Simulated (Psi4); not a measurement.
# B3LYP/cc-pVDZ run of C3HF3 (3,3,3-trifluoroprop-1-yne)

Aim: the energy change on altering one bond length of C3HF3 (3,3,3-trifluoroprop-1-yne) at B3LYP/cc-pVDZ, from 2 runs. 

Program for the calculation: Psi4 1.11.

## (1) The structure to begin with

C3HF3: 7 atoms, total charge 0, spin state singlet. SMILES: `C#CC(F)(F)F`. Geometry: relaxed at PBE0-D4/def2-TZVP.

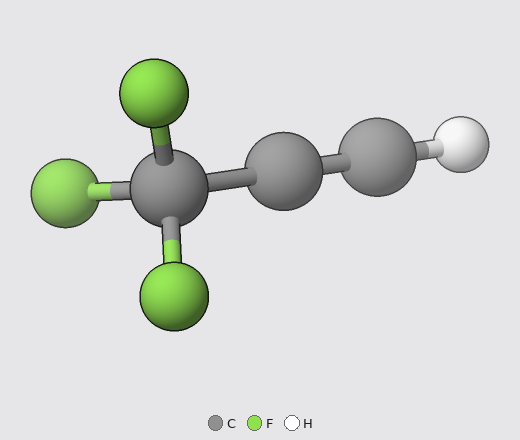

Viewed from a chosen angle; carbon grey, fluorine green, hydrogen white.

## (2) A single-point energy at B3LYP/cc-pVDZ

c3hf3.xyz reads:

```xyz
7
C3HF3
C      1.240120    -1.224310     0.056870
C      0.389860    -0.384860     0.017830
C     -0.649470     0.641190    -0.029790
F     -1.829820     0.117340    -0.368360
F     -0.353670     1.586810    -0.924540
F     -0.794980     1.236310     1.156350
H      1.997970    -1.972480     0.091640
```

calc.py reads:

```python
import psi4

psi4.set_memory(2200000000)
psi4.set_num_threads(1)
psi4.set_output_file('output.dat', False)

with open('c3hf3.xyz') as f:
    atoms = ''.join(f.readlines()[2:])
molecule = psi4.geometry('0 1\n' + atoms + 'symmetry c1\nno_reorient\nno_com')

options = {'basis': 'cc-pVDZ', 'puream': True, 'e_convergence': 1e-09, 'd_convergence': 1e-08, 'scf_type': 'pk', 'dft_radial_points': 99, 'dft_spherical_points': 590}
psi4.set_options(options)

result, w = psi4.energy('b3lyp', molecule=molecule, return_wfn=True)
psi4.oeprop(w, 'DIPOLE', 'LOWDIN_CHARGES', 'MULLIKEN_CHARGES')
print(f'total energy {result:.8f} hartree = {result * 27.211386:.5f} eV')
for k, v in sorted(psi4.core.scalar_variables().items()):
    print(f'{k:45s} {v:18.10f}')
```

Started as:

```bash
$ python calc.py
```

output.dat:

```text
[...]
  Running in c1 symmetry.
[...]
  Nuclear repulsion =  231.021486174478355
[...]
  Multiplicity = 1
[...]
  Nalpha       = 23
  Nbeta        = 23
[...]
    Number of basis functions: 89
[...]
   @RKS iter   1:  -414.20184683069328   -2.59406e-01   6.99331e-03 ADIIS/DIIS
[...]
   @RKS iter  10:  -414.38637506821414   -3.69482e-12   5.43349e-09 DIIS
[...]
    Orbital Energies [Eh]
    ---------------------
    Doubly Occupied:
       1A    -24.736848     2A    -24.736821     3A    -24.736821
       4A    -10.457965     5A    -10.230784     6A    -10.223095
       7A     -1.330547     8A     -1.237750     9A     -1.237749
      10A     -0.812862    11A     -0.731023    12A     -0.637494
      13A     -0.603369    14A     -0.603368    15A     -0.553329
      16A     -0.473945    17A     -0.473944    18A     -0.436956
      19A     -0.436956    20A     -0.423678    21A     -0.412371
      22A     -0.323580    23A     -0.323579
[...]
  @RKS Final Energy:  -414.38637506821414
   => Energetics <=
    Nuclear Repulsion Energy =            231.0214861744783548
    One-Electron Energy =               -1030.5998345572297694
    Two-Electron Energy =                 424.0184569883288646
    DFT Exchange-Correlation Energy =     -38.8264836737915715
    Empirical Dispersion Energy =           0.0000000000000000
    VV10 Nonlocal Energy =                  0.0000000000000000
    Total Energy =                       -414.3863750682141358
[...]
 Multipole Moments:
 ------------------------------------------------------------------------------------
     Multipole            Electronic (a.u.)      Nuclear  (a.u.)        Total (a.u.)
 ------------------------------------------------------------------------------------
 L = 1.  Multiply by 2.5417464519 to convert [e a0] to [Debye]
 Dipole X            :         36.3656999          -35.7634449            0.6022550
 Dipole Y            :        -35.9017907           35.3072272           -0.5945635
 Dipole Z            :          1.6676184           -1.6399988            0.0276195
 Magnitude           :                                                    0.8467466
[...]
  Mulliken Charges: (a.u.)
   Center  Symbol    Alpha    Beta     Spin     Total
       1     C     3.17277  3.17277  0.00000 -0.34555
       2     C     2.84054  2.84054  0.00000  0.31891
       3     C     2.76655  2.76655  0.00000  0.46690
       4     F     4.57318  4.57318  0.00000 -0.14635
       5     F     4.57318  4.57318  0.00000 -0.14636
       6     F     4.57318  4.57318  0.00000 -0.14635
       7     H     0.50060  0.50060  0.00000 -0.00120
   Total alpha = 23.00000, Total beta = 23.00000, Total charge =  0.00000
  Lowdin Charges: (a.u.)
[...]
```

Standard output:

```text
total energy -414.38637507 hartree = -11276.02761 eV
CURRENT ENERGY                                   -414.3863750682
CURRENT REFERENCE ENERGY                         -414.3863750682
DD SOLVATION ENERGY                                 0.0000000000
DFT FUNCTIONAL TOTAL ENERGY                      -414.3863750682
DFT TOTAL ENERGY                                 -414.3863750682
DFT VV10 ENERGY                                     0.0000000000
DFT XC ENERGY                                     -38.8264836738
GRID ELECTRONS ALPHA                               22.9999999321
GRID ELECTRONS BETA                                22.9999999321
GRID ELECTRONS TOTAL                               45.9999998641
NUCLEAR REPULSION ENERGY                          231.0214861745
ONE-ELECTRON ENERGY                             -1030.5998345572
PCM POLARIZATION ENERGY                             0.0000000000
PE ENERGY                                           0.0000000000
SCF ITERATION ENERGY                             -414.3863750682
SCF ITERATIONS                                     10.0000000000
SCF TOTAL ENERGY                                 -414.3863750682
TWO-ELECTRON ENERGY                               424.0184569883
XC GRID RADIAL POINTS                              99.0000000000
XC GRID SPHERICAL POINTS                          590.0000000000
XC GRID TOTAL POINTS                           388270.0000000000
```

It took 13 s on 1 thread of Intel Xeon Platinum 8488C (Sapphire Rapids), shared host; peak memory 1.2 GiB.

## (3) The distorted shape: energy and forces at B3LYP/cc-pVDZ

c3hf3.inp reads:

```
memory 2.2 GB

molecule {
  0 1
  C      1.283771    -1.402836    -0.298953
  C      0.433511    -0.563386    -0.337993
  C     -0.605819     0.462664    -0.385613
  F     -1.786169    -0.061186    -0.724183
  F     -0.310019     1.408284    -1.280363
  F     -0.794980     1.236310     1.156350
  H      2.041621    -2.151006    -0.264183
  units angstrom
  symmetry c1
  no_reorient
  no_com
}

set basis cc-pVDZ
set puream true
set e_convergence 1e-09
set d_convergence 1e-08
set scf_type pk
set dft_radial_points 99
set dft_spherical_points 590

result, w = gradient("b3lyp", return_wfn=True)
oeprop(w, "MAYER_INDICES", "LOWDIN_CHARGES", "QUADRUPOLE", title="B3LYP")
```

Started as:

```bash
$ psi4 -n 1 c3hf3.inp c3hf3.out
```

c3hf3.out:

```text
[...]
  Running in c1 symmetry.
[...]
  Nuclear repulsion =  218.459156736790419
[...]
  Multiplicity = 1
[...]
  Nalpha       = 23
  Nbeta        = 23
[...]
    Number of basis functions: 89
[...]
   @RKS iter   1:  -414.12706987864681   -5.51693e-01   7.49643e-03 ADIIS/DIIS
[...]
   @RKS iter  12:  -414.33614824757620   -1.08002e-12   3.06076e-09 DIIS
[...]
    Orbital Energies [Eh]
    ---------------------
    Doubly Occupied:
       1A    -24.767766     2A    -24.767749     3A    -24.669977
       4A    -10.474776     5A    -10.248714     6A    -10.242627
       7A     -1.325399     8A     -1.259579     9A     -1.112025
      10A     -0.827925    11A     -0.743822    12A     -0.636601
      13A     -0.607960    14A     -0.565918    15A     -0.563678
      16A     -0.474436    17A     -0.470458    18A     -0.451009
      19A     -0.404925    20A     -0.368695    21A     -0.364167
      22A     -0.338184    23A     -0.335517
[...]
  @RKS Final Energy:  -414.33614824757620
   => Energetics <=
    Nuclear Repulsion Energy =            218.4591567367904190
    One-Electron Energy =               -1005.7615140322590150
    Two-Electron Energy =                 411.6706717095552790
    DFT Exchange-Correlation Energy =     -38.7044626616628875
    Empirical Dispersion Energy =           0.0000000000000000
    VV10 Nonlocal Energy =                  0.0000000000000000
    Total Energy =                       -414.3361482475762045
[...]
  -Total Gradient:
     Atom            X                  Y                   Z
    ------   -----------------  -----------------  -----------------
       1       -0.016257567322     0.015932087118    -0.001052815287
       2        0.027855696430    -0.033431161589    -0.014393885303
       3        0.004506939733    -0.017445117381    -0.034130144799
       4       -0.004509838822    -0.010267791422    -0.016917255075
       5        0.003325421802    -0.002466127341    -0.019869730767
       6       -0.010479475504     0.043083121862     0.086013994606
       7       -0.004453247368     0.004604151256     0.000342011136
[...]
 Multipole Moments:
 ------------------------------------------------------------------------------------
     Multipole            Electronic (a.u.)      Nuclear  (a.u.)        Total (a.u.)
 ------------------------------------------------------------------------------------
 L = 1.  Multiply by 2.5417464519 to convert [e a0] to [Debye]
 Dipole X            :         33.4627236          -32.7113728            0.7513508
 Dipole Y            :        -23.7851116           22.8247131           -0.9603985
 Dipole Z            :         25.9758892          -26.5190955           -0.5432063
 Magnitude           :                                                    1.3349032
 L = 2.  Multiply by 1.3450342976 to convert [e a0^2] to [Debye ang]
 Quadrupole XX       :       -209.4929510          188.0267657          -21.4661853
 Quadrupole XY       :        105.4136015         -107.6159668           -2.2023653
[...]
```

It took 22 s on 1 thread of Intel Xeon Platinum 8488C (Sapphire Rapids), shared host; peak memory 1.2 GiB.

## (4) Outcome

Level: B3LYP/cc-pVDZ.

```
                                                         quantity          value
                                        first shape: total energy  -414.38638 Eh
                                       first shape: dipole moment         2.15 D
                                         first shape: HOMO energy       -8.81 eV
                                         first shape: LUMO energy       -0.12 eV
                                       first shape: HOMO–LUMO gap        8.68 eV
                                    distorted shape: total energy  -414.33615 Eh
                                   distorted shape: dipole moment         3.39 D
                                     distorted shape: HOMO energy       -9.13 eV
                                     distorted shape: LUMO energy       -2.08 eV
                                   distorted shape: HOMO–LUMO gap        7.05 eV
                        distorted shape: largest force on an atom     4.976 eV/Å
energy change with the C3–F6 bond stretched from 1.335 to 1.735 Å       1.367 eV
```

**Reading.** With the C3–F6 bond stretched from 1.335 to 1.735 Å the energy rises by 1.37 eV (132 kJ/mol). The first shape isn't relaxed at this level, so the change isn't measured from a minimum. Mulliken charges (first shape) run from -0.35 on C1 to +0.47 on C3; they depend strongly on the basis.
